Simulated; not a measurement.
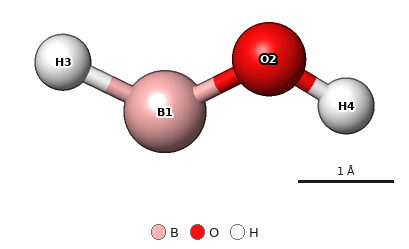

*The structure (ball-and-stick view, seen at a tilt; atoms are numbered from 1 in the order of the input).*

**BH₂O (charge +1): single-point calculation**

BH₂O, charge +1, computed with r2SCAN0/cc-pVTZ, RKS.

The geometry is that of the parent species in another charge or spin state. The geometry comes from this level: PBE0-D4/def2-TZVP.

### Input
```yaml
crystal:
  periodic: [false, false, false]
  atoms:
    - {symbol: B, position_ang: [-0.006100, -0.485500, 0.388300]}
    - {symbol: O, position_ang: [0.119700, 0.544500, -0.448600]}
    - {symbol: H, position_ang: [-1.064200, -1.032400, 0.540300]}
    - {symbol: H, position_ang: [1.006100, 0.913200, -0.500300]}
basis:
  gaussian: {orbitals: cc-pVTZ}
total_charge: 1
hamiltonian: {xc: {name: r2SCAN0}}
accuracy: high
output: {orbitals: {seedname: orbitals}}
```

Machine: 1 thread of Arm Neoverse V1, 24 GiB of memory available, shared host.

Command:
```bash
dft run run.yaml --threads 1 --pin off --max-ram 3480MiB --events-out events.jsonl --progress --plain --runs-dir runs
```

### Log
```
Functional definition: r2SCAN0
  name "r2SCAN0"
  parameter a = 0.25
  parameter k0 = 0.174
  parameter k1 = 0.065
  parameter a1 = 4.9479
  exchange = (1 - a)*r2scan_x(k0 = k0, k1 = k1, a1 = a1) + a*exact_x
  correlation = r2scan_c
1459 factors; integrals over basis functions are off by at most 3.0e-9 eV
mean field evaluation 1: about -2731.9431 eV, gradient 9.3e1 eV
mean field evaluation 2: about -2658.0233 eV, gradient 1.9e2 eV
mean field evaluation 4: about -2745.3536 eV, gradient 4.9e0 eV
mean field evaluation 8: about -2745.3987 eV, gradient 3.0e-2 eV
mean field evaluation 16: about -2745.3987 eV, gradient 6.7e-7 eV
mean field -2745.39865995 eV, -100.8915398550 hartree, gradient 1.4e-8 eV, S^2 0.000000; 0 other end points of the search recorded, 0 dependent functions left out
reference -2745.39866050 eV, -100.8915398752 hartree; 7, 7 occupied and 81, 81 virtual orbitals, 1459 factors
Total energy: -2745.39866050 eV, -100.8915398752 hartree
```

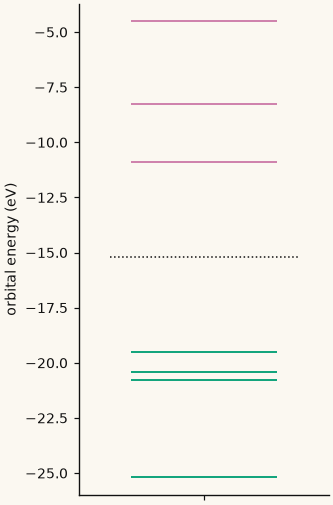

*Orbital energies near the frontier; the dotted line parts filled from empty levels, and levels within 0.02 eV of each other stand side by side.*

Highest filled −19.51 eV, lowest empty −10.91 eV, 8.60 eV apart.

### Summary

```json
{"quantity": "outcome", "value": "converged"}
{"quantity": "total energy", "value": "−100.891540 hartree"}
{"quantity": "basis functions", "value": "88"}
{"quantity": "SCF solution under orbital rotations", "value": "stable"}
{"quantity": "HOMO", "value": "−19.51 eV"}
{"quantity": "LUMO", "value": "−10.91 eV"}
{"quantity": "wall time", "value": "4.5 s"}
{"quantity": "peak memory", "value": "0.19 GiB"}
```
